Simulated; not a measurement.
# Fe/AgBr/Fe: conductance against the thickness of the layer, part 9 of 9

Aim: the conductance of Fe/AgBr/Fe junctions as the barrier thickens. Both electrodes are Fe bcc(001) sqrt2 x sqrt2; the barrier is AgBr rock salt(001) (non-polar). In the first transport cell, after relaxation, the nearest pair of electrode and barrier is Fe–Br at 2.65 Å, along the normal, at the lower face and Fe–Br at 2.65 Å, along the normal, at the upper one. All share a net of side 4.13 Å, which strains the lower electrode by +3.2 % and the barrier by +0.0 %, against typed lattice constants near PBE's. The first steps treat the bulk electrodes alone.

PBE DFT, plane waves, PAW files (the session's first sound run).

So far. Step 11 (Conductance with antiparallel moments, atomic planes in …): G = 2.3e12 S/m² (1/G = 0.427 Ω µm²), 0.36 times the parallel value, a change inside the error estimates. The largest error estimate is 1414 %, from the leads' potential steps. In the worse lead the potential repeats within 73 meV, which the program flags as too much for a lead, so G carries that doubt. Step 13 (Decay with thickness): From the end points alone, β = ln(5.21e+13 / 6.5e+12) / 5.95 Å = 2.08 / 5.95 Å = 0.35 Å⁻¹.

## 16. A repeat with changed settings, 56 atoms

This step: PBE DFT, plane waves, PAW files; ballistic transmission by layer matching between semi-infinite leads; changed: output.transmission.leads = null, output.transmission.e_range = [-0.5, 0.5], output.transmission.de = 0.02.

System of this step: Fe/AgBr/Fe. The cell holds 56 atoms: 52 Fe, 2 Br and 2 Ag. Cell: a = 4.130 Å, b = 4.130 Å, c = 55.152 Å, α = 90.0°, β = 90.0°, γ = 90.0°. Regions: left electrode, 26 atoms (26 Fe); barrier, 4 atoms (2 Br and 2 Ag); right electrode, 26 atoms (26 Fe). Vacuum lies along c.

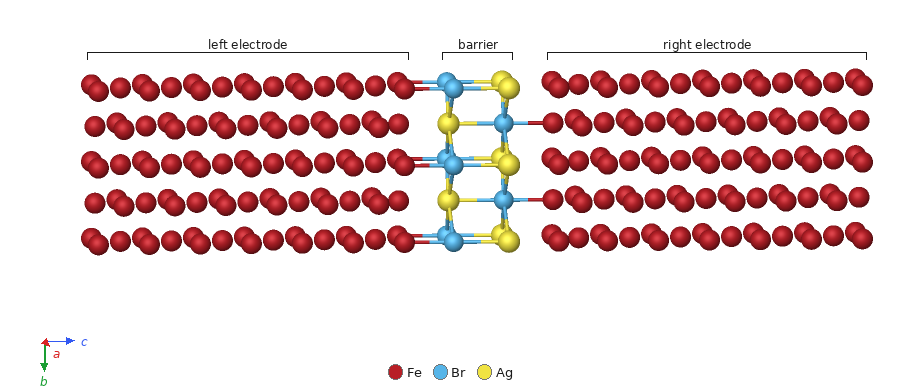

The cell of this step (iron red, bromine blue, silver yellow). 1×2×1 cells are drawn. Some periodic images of atoms are drawn too.

This run repeats an earlier one, its twin (the conductance run, 2 atomic planes between the electrodes), with three settings changed (output.transmission.e_range, output.transmission.de, output.transmission.leads; files written aside). It is meant to test what the energy window and step decide and whether the program finds a usable lead, or takes the one named. Where the input is shown as a difference, that is against the step before, not the twin.

The input, input.yaml:

```yaml
crystal:
  lattice:
    - [4.13, 0.0, 0.0]
    - [0.0, 4.13, 0.0]
    - [0.0, 0.0, 55.1519168955]
  atoms:
    - { symbol: Fe, position: [0.0, 0.0, 0.1269221524], spin: 2.4 }
    - { symbol: Fe, position: [0.5, 0.5, 0.1269221524], spin: 2.4 }
    - { symbol: Fe, position: [0.5, 0.0, 0.15181723], spin: 2.4 }
    - { symbol: Fe, position: [0.0, 0.5, 0.15181723], spin: 2.4 }
    - { symbol: Fe, position: [0.0, 0.0, 0.1767123076], spin: 2.4 }
    - { symbol: Fe, position: [0.5, 0.5, 0.1767123076], spin: 2.4 }
    - { symbol: Fe, position: [0.5, 0.0, 0.2016073852], spin: 2.4 }
    - { symbol: Fe, position: [0.0, 0.5, 0.2016073852], spin: 2.4 }
    - { symbol: Fe, position: [0.0, 0.0, 0.2265024629], spin: 2.4 }
    - { symbol: Fe, position: [0.5, 0.5, 0.2265024629], spin: 2.4 }
    - { symbol: Fe, position: [0.5, 0.0, 0.2513975405], spin: 2.4 }
    - { symbol: Fe, position: [0.0, 0.5, 0.2513975405], spin: 2.4 }
    - { symbol: Fe, position: [0.0, 0.0, 0.2762926181], spin: 2.4 }
    - { symbol: Fe, position: [0.5, 0.5, 0.2762926181], spin: 2.4 }
    - { symbol: Fe, position: [0.5, 0.0, 0.3011876957], spin: 2.4 }
    - { symbol: Fe, position: [0.0, 0.5, 0.3011876957], spin: 2.4 }
    - { symbol: Fe, position: [0.0, 0.0, 0.3260827733], spin: 2.4 }
    - { symbol: Fe, position: [0.5, 0.5, 0.3260827733], spin: 2.4 }
    - { symbol: Fe, position: [0.5, 0.0, 0.350977851], spin: 2.4 }
    - { symbol: Fe, position: [0.0, 0.5, 0.350977851], spin: 2.4 }
    - { symbol: Fe, position: [0.0, 0.0, 0.3758729286], spin: 2.4 }
    - { symbol: Fe, position: [0.5, 0.5, 0.3758729286], spin: 2.4 }
    - { symbol: Fe, position: [0.5, 0.0, 0.4007680062], spin: 2.4 }
    - { symbol: Fe, position: [0.0, 0.5, 0.4007680062], spin: 2.4 }
    - { symbol: Fe, position: [0.0, 0.0, 0.4258032171], spin: 2.4 }
    - { symbol: Fe, position: [0.5, 0.5, 0.4233957441], spin: 2.4 }
    - { symbol: Br, position: [0.0, 0.0, 0.4738916099] }
    - { symbol: Ag, position: [0.5, 0.5, 0.4721514587] }
    - { symbol: Br, position: [0.5, 0.5, 0.526108485] }
    - { symbol: Ag, position: [0.0, 0.0, 0.5278486001] }
    - { symbol: Fe, position: [0.5, 0.5, 0.5741968002], spin: 2.4 }
    - { symbol: Fe, position: [0.0, 0.0, 0.5766042447], spin: 2.4 }
    - { symbol: Fe, position: [0.0, 0.5, 0.5992319938], spin: 2.4 }
    - { symbol: Fe, position: [0.5, 0.0, 0.5992319938], spin: 2.4 }
    - { symbol: Fe, position: [0.5, 0.5, 0.6241270714], spin: 2.4 }
    - { symbol: Fe, position: [0.0, 0.0, 0.6241270714], spin: 2.4 }
    - { symbol: Fe, position: [0.0, 0.5, 0.649022149], spin: 2.4 }
    - { symbol: Fe, position: [0.5, 0.0, 0.649022149], spin: 2.4 }
    - { symbol: Fe, position: [0.5, 0.5, 0.6739172267], spin: 2.4 }
    - { symbol: Fe, position: [0.0, 0.0, 0.6739172267], spin: 2.4 }
    - { symbol: Fe, position: [0.0, 0.5, 0.6988123043], spin: 2.4 }
    - { symbol: Fe, position: [0.5, 0.0, 0.6988123043], spin: 2.4 }
    - { symbol: Fe, position: [0.5, 0.5, 0.7237073819], spin: 2.4 }
    - { symbol: Fe, position: [0.0, 0.0, 0.7237073819], spin: 2.4 }
    - { symbol: Fe, position: [0.0, 0.5, 0.7486024595], spin: 2.4 }
    - { symbol: Fe, position: [0.5, 0.0, 0.7486024595], spin: 2.4 }
    - { symbol: Fe, position: [0.5, 0.5, 0.7734975371], spin: 2.4 }
    - { symbol: Fe, position: [0.0, 0.0, 0.7734975371], spin: 2.4 }
    - { symbol: Fe, position: [0.0, 0.5, 0.7983926148], spin: 2.4 }
    - { symbol: Fe, position: [0.5, 0.0, 0.7983926148], spin: 2.4 }
    - { symbol: Fe, position: [0.5, 0.5, 0.8232876924], spin: 2.4 }
    - { symbol: Fe, position: [0.0, 0.0, 0.8232876924], spin: 2.4 }
    - { symbol: Fe, position: [0.0, 0.5, 0.84818277], spin: 2.4 }
    - { symbol: Fe, position: [0.5, 0.0, 0.84818277], spin: 2.4 }
    - { symbol: Fe, position: [0.5, 0.5, 0.8730778476], spin: 2.4 }
    - { symbol: Fe, position: [0.0, 0.0, 0.8730778476], spin: 2.4 }
magnetization:
  spin_polarized: true
kpoints:
  mp_grid: { grid: [8, 8, 1] }
scf:
  occupations: { method: fermi_dirac, width: 0.1 }
  max_iter: 150
hamiltonian:
  xc: pbe
output:
  transmission: { kmesh: [18, 18], e_range: [-0.5, 0.5], de: 0.02 }
```

The run is started by

```
dft run input.yaml --threads 8 --pin off --max-ram 40960MiB --backend cuda --events-out ev --progress --plain --runs-dir out
```

Numbers of over 12 decimals in the logs are rounded to 6 here.

Output:

```text
[...]
Crystal: 56 atoms, lattice volume = 940.721 Å³
Basis set: ecut = 420 eV, 18329 PW (Γ)
Bands: 606, of which v1, the nominal top of the filled ones, is band 442 counted from 1 (441 counted from 0)
Symmetry: 16 space group operations
[...]
k-points: 15 of 64
[...]
SCF 1 converged in 18 iterations: F = -253724.121139 eV  dr2 = 2.78e-8
[...]
SCF converged after 18 iterations
[...]
--- Transmission ---
  basis      : 145 plane waves across, 74 finite elements along
  points     : 55, standing for a mesh of 18 x 18
  on the GPU : 55 up, 55 down of these points
[...]
filled         : 18.4 meV over the level at which it is neutral
    channels       : 4.253086e0 up, 1.956790e0 down
[...]
filled         : 15.9 meV over the level at which it is neutral
    channels       : 4.253086e0 up, 1.932099e0 down
[...]
junction   : crystal 0 to crystal 1, 14.55 to 39.23 Å
    transmission   : 1.508429e-1 up, 8.533153e-2 down
[...]
resistance     : 1.8224e-2 Ω µm² beyond half of each lead's own
  junction   : crystal 0 to crystal 0, 14.55 to 66.96 Å
    transmission   : 1.010944e-8 up, 2.617212e-10 down
[...]
resistance     : 1.0743e5 Ω µm² beyond half of each lead's own
  junction   : crystal 1 to crystal 0, 41.97 to 66.96 Å
    transmission   : 4.682422e-9 up, 7.047317e-9 down
[...]
resistance     : 4.4121e4 Ω µm² beyond half of each lead's own
  junction   : crystal 1 to crystal 1, 41.97 to 94.38 Å
    transmission   : 1.003061e-8 up, 2.429488e-10 down
[...]
resistance     : 1.0889e5 Ω µm² beyond half of each lead's own
```

The job ended after 6.9 min (1 × NVIDIA GB200 with 8 threads of Arm Neoverse V2, shared host; peak memory 4.7 GiB).

This number moved little. The conductance is 5.3e13 S/m² against 5.2e13 S/m² in the twin: a change of +1 %, at 2.6 times the CPU time.

The two runs compared:

| quantity | this run | sound run | difference |
| --- | --- | --- | --- |
| transmission at the Fermi level, spin up | 0.15084 | 0.15054 | 3.0e-4 |
| transmission at the Fermi level, spin down | 0.085332 | 0.081547 | 0.00378 |
| ballistic conductance of the upper lead (S/m²) | 1.381e15 | 1.381e15 | 1.0e11 |
| junction conductance (S/m²) | 5.275e13 | 5.214e13 | 6.0e11 |
| resistance-area product beyond the leads (Ω um²) | 0.018224 | 0.018444 | -2.2e-4 |

## 17. Results

| Quantity | Value |
| --- | --- |
| 1/G at 8.32 Å gap | 0.0192 Ω um² |
| 1/G at 14.3 Å gap | 0.154 Ω um² |
| decay constant β | 0.35 Å⁻¹ |
| magnetoresistance, thickest barrier | 180 % |

**Reading.** A fit of ln G against d gives β = 0.35 Å⁻¹, and step by step the slopes are 0.16 and 0.54 Å⁻¹. They differ by more than a fifth, so the fit is an average; how much of this is a real bend and how much error of the runs wasn't traced. A transmission of 0.17 across 11 Å is too high for tunnelling deep in a gap, so the spacer works as a low barrier at best. The magnetoresistance at the largest thickness is 180 %. The parallel state conducts better. The error estimates of that pair are larger than the difference, so even its sign isn't secured. The program's largest error estimate on these conductances is 1414 %, from the leads' potential steps, in the run that gave 2.3e12 S/m², so that value may be off by a large factor, and what is derived from it shares the doubt. In 6 of these 6 runs a lead's potential steps by more than 25 meV, which the program flags as too much. No spin-orbit coupling, phonons, disorder or image charges enter; the interfaces are ordered, one cell wide and lattice-matched by strain. Semilocal gaps are too small, which can bring a band edge of the barrier nearer to the Fermi level than it is.

[Logs are printed without paths, hosts, clocks, repeated set-up lines and the standing remarks that a program may print on its own settings, such as how far it seeks lower states.]

[Hosts, paths, dates, database ids (printed as entryN), source tags and the programs' standing remarks are cut or masked in the printed files.]
